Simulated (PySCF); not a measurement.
# What a change does: NMR shielding calculation on C2H6ClFSi2

System: C2H6ClFSi2.
Method of run A: GIAO PBE0/STO-3G NMR shielding, non-relativistic, gas phase (PySCF 2.14.0).

The geometry comes from this level: PBE0-D3(BJ)/def2-SVP. Text and figures count atoms from 1; the logs count them from 0 in places.

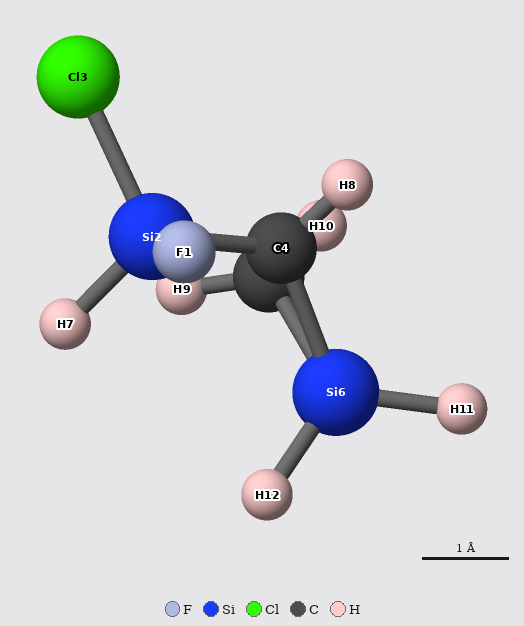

Figure 1. The input geometry (ball-and-stick view, seen at a tilt; atoms are numbered from 1 in the order of the input).

Input, run A:
```
{"job": {"kind": "nmr", "xc": "PBE0", "basis": "STO-3G", "pop": true}, "charge": 0, "multiplicity": 1}
F     -1.428094    -2.257295    -0.953679
Si    -1.349302    -0.651216    -0.756289
Cl    -3.245860    -0.036155    -0.231239
C     -0.131821    -0.227441     0.543375
C      0.460795     1.201649     0.585127
Si     1.687303    -0.107056     0.119888
H     -1.006801    -0.039741    -2.064667
H     -0.357002    -0.672954     1.521349
H      0.118927     1.903415    -0.185661
H      0.514917     1.669541     1.573557
H      2.662559    -0.591111     1.124760
H      2.091508    -0.242118    -1.300619
```

The first line tells a small driver script what to run in PySCF; the rest is the geometry in Å.

Command:
```bash
OMP_NUM_THREADS=1 python <driver script> task.json out
```

Hardware: 1 CPU thread, shared host.

Output (run A):
```
coarse grid: 11856 points
cycle   1  E = -1204.1900691524  dE =  4.257e-02  |g| = 5.325e-01  |ddm| = 4.206e+00
cycle   2  E = -1204.1802010333  dE =  9.868e-03  |g| = 6.268e-01  |ddm| = 1.957e+00
cycle   3  E = -1204.3143742579  dE = -1.342e-01  |g| = 4.862e-02  |ddm| = 1.028e+00
cycle   4  E = -1204.3154355266  dE = -1.061e-03  |g| = 1.659e-02  |ddm| = 1.382e-01
cycle   5  E = -1204.3155316597  dE = -9.613e-05  |g| = 7.036e-03  |ddm| = 3.742e-02
cycle   6  E = -1204.3155493770  dE = -1.772e-05  |g| = 5.344e-04  |ddm| = 1.165e-02
cycle   7  E = -1204.3155494662  dE = -8.917e-08  |g| = 2.972e-04  |ddm| = 1.251e-03
final grid: 101856 points
cycle   8  E = -1204.2522212949  dE = -2.189e-06  |g| = 3.906e-03  |ddm| = 1.160e-02
cycle   9  E = -1204.2522188962  dE =  2.399e-06  |g| = 4.723e-03  |ddm| = 1.283e-02
cycle  10  E = -1204.2522264596  dE = -7.563e-06  |g| = 2.440e-04  |ddm| = 7.215e-03
cycle  11  E = -1204.2522264803  dE = -2.075e-08  |g| = 4.544e-05  |ddm| = 4.378e-04
cycle  12  E = -1204.2522264810  dE = -6.912e-10  |g| = 1.112e-05  |ddm| = 8.408e-05
converged SCF energy = -1204.2522264810

GIAO shielding tensors (ppm)
atom      isotropic    diamagn.    paramagn.     s11        s22        s33       span
  0 F      486.718     454.025      32.693    327.118    512.962    620.073    292.955
  1 Si     511.506     867.528    -356.022    443.650    516.229    574.639    130.989
  2 Cl    1169.876    1129.757      40.119   1082.292   1191.053   1236.283    153.990
  3 C      244.950     251.085      -6.135    218.786    251.371    264.694     45.907
  4 C      227.953     252.639     -24.687    201.683    236.962    245.215     43.532
  5 Si     640.490     871.042    -230.551    513.585    599.260    808.627    295.042
  6 H       29.557      32.303      -2.746     24.709     28.129     35.832     11.123
  7 H       32.480      31.877       0.603     24.593     30.409     42.438     17.845
  8 H       32.188      32.557      -0.369     26.110     29.873     40.582     14.472
  9 H       31.848      30.985       0.862     26.402     27.210     41.931     15.529
 10 H       31.355      30.675       0.680     25.961     28.739     39.365     13.404
 11 H       31.553      31.895      -0.342     25.992     30.134     38.532     12.540
```

For run B the input was changed thus:
```diff
-"basis": "STO-3G"
+"basis": "cc-pVTZ"
```

What does this change do to the results?

The total energy of run B is 8917.1 kcal/mol lower, which measures the change of settings and not a stability. The HOMO goes from −5.12 to −7.40 eV. The LUMO goes from 4.59 to −0.18 eV. The dipole moment goes from 3.95 to 2.87 D. Of all shieldings, the largest change is that of Cl3, by −288.4 ppm. The SCF takes 13 iterations against 12. The basis functions go from 48 to 276.

Output (run B):
```
coarse grid: 11856 points
cycle   1  E = -1218.3606467268  dE =  5.363e-01  |g| = 6.637e-01  |ddm| = 6.368e+00
cycle   2  E = -1218.2681292025  dE =  9.252e-02  |g| = 9.903e-01  |ddm| = 2.052e+00
cycle   3  E = -1218.4467805258  dE = -1.787e-01  |g| = 6.307e-02  |ddm| = 1.173e+00
cycle   4  E = -1218.4474120791  dE = -6.316e-04  |g| = 2.966e-02  |ddm| = 1.202e-01
cycle   5  E = -1218.4475830412  dE = -1.710e-04  |g| = 7.112e-03  |ddm| = 4.638e-02
cycle   6  E = -1218.4475950614  dE = -1.202e-05  |g| = 2.868e-03  |ddm| = 1.323e-02
cycle   7  E = -1218.4475968870  dE = -1.826e-06  |g| = 6.469e-04  |ddm| = 4.510e-03
final grid: 101856 points
cycle   8  E = -1218.4625894457  dE = -4.148e-05  |g| = 5.943e-03  |ddm| = 7.560e-02
cycle   9  E = -1218.4625799963  dE =  9.449e-06  |g| = 8.299e-03  |ddm| = 2.187e-02
cycle  10  E = -1218.4625979845  dE = -1.799e-05  |g| = 6.766e-04  |ddm| = 1.302e-02
cycle  11  E = -1218.4625981007  dE = -1.162e-07  |g| = 2.586e-04  |ddm| = 1.216e-03
cycle  12  E = -1218.4625981135  dE = -1.280e-08  |g| = 7.399e-05  |ddm| = 3.610e-04
cycle  13  E = -1218.4625981144  dE = -9.309e-10  |g| = 2.253e-05  |ddm| = 1.031e-04
converged SCF energy = -1218.4625981144

GIAO shielding tensors (ppm)
atom      isotropic    diamagn.    paramagn.     s11        s22        s33       span
  0 F      323.068     462.528    -139.460    267.200    329.471    372.532    105.333
  1 Si     346.480     885.008    -538.528    307.795    336.660    394.984     87.189
  2 Cl     881.457    1147.451    -265.994    748.317    880.758   1015.296    266.978
  3 C      193.281     244.655     -51.373    164.489    191.450    223.906     59.417
  4 C      196.327     244.537     -48.210    173.994    197.577    217.409     43.415
  5 Si     494.406     888.722    -394.316    393.085    406.955    683.180    290.095
  6 H       26.350      29.959      -3.609     22.581     25.268     31.200      8.619
  7 H       30.910      29.888       1.022     25.130     27.898     39.703     14.573
  8 H       30.690      30.356       0.334     24.881     27.951     39.239     14.358
  9 H       30.467      29.294       1.173     24.918     26.048     40.436     15.518
 10 H       28.302      29.296      -0.994     23.044     25.689     36.173     13.130
 11 H       28.425      30.163      -1.738     23.140     26.682     35.451     12.311
```

The two runs side by side:

```csv
quantity,run A,run B
outcome,converged,converged
total energy (hartree),−1204.252226,−1218.462598
HOMO (eV),−5.12,−7.40
LUMO (eV),4.59,−0.18
dipole moment (D),3.95,2.87
shielding of F1 (ppm),486.7,323.1
shielding of Si2 (ppm),511.5,346.5
shielding of Cl3 (ppm),1169.9,881.5
shielding of C4 (ppm),245.0,193.3
shielding of C5 (ppm),228.0,196.3
shielding of Si6 (ppm),640.5,494.4
shielding of H7 (ppm),29.6,26.3
SCF iterations,12,13
basis functions,48,276
wall time (shared host),4.2 s,45 s
```

Hardware for the timed runs behind this: one thread of Arm Neoverse V1. The machines were shared with other jobs.
